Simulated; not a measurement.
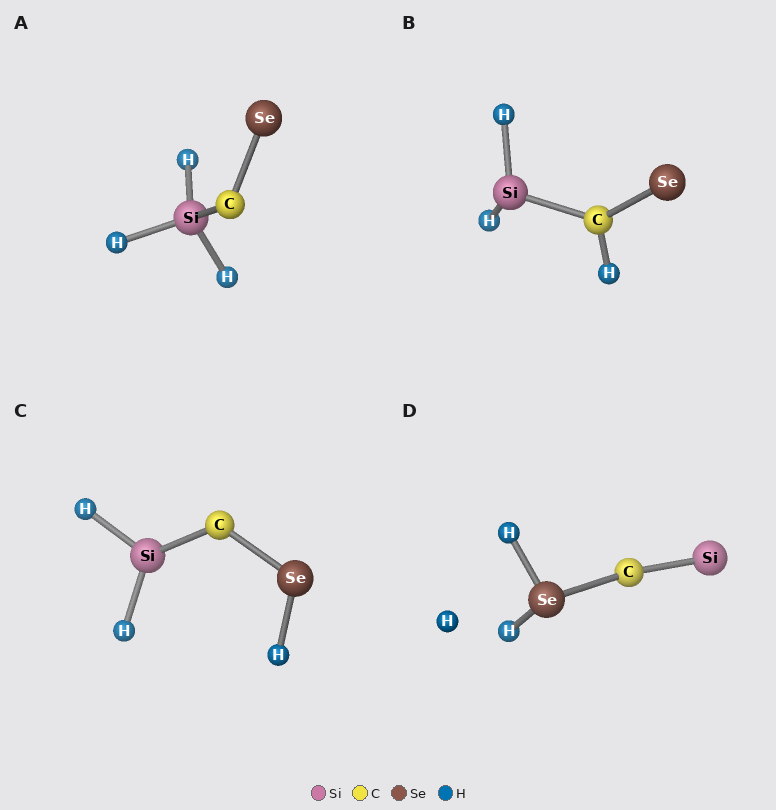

4 stationary structures of one formula. Charge −1, singlet. Geometries: PBE0-D4/def2-TZVPD. Electronic energies: B3LYP-D4/def2-TZVPPD, without zero-point energy. No frequency run is at hand to confirm each as a minimum.

Question: Which structure is the most stable?

Answer: B is lowest (C1); A lies 1.188 eV above it (Cs), C lies 1.886 eV above it (C1), D lies 4.997 eV above it.

Run times: 4 timed runs behind this (B3LYP-D4/def2-TZVPPD; inputs of 6 atoms) took 4 to 4.4 s of wall time each, on 2 threads of Arm Neoverse V2. The hosts were shared, and the program was a development build.
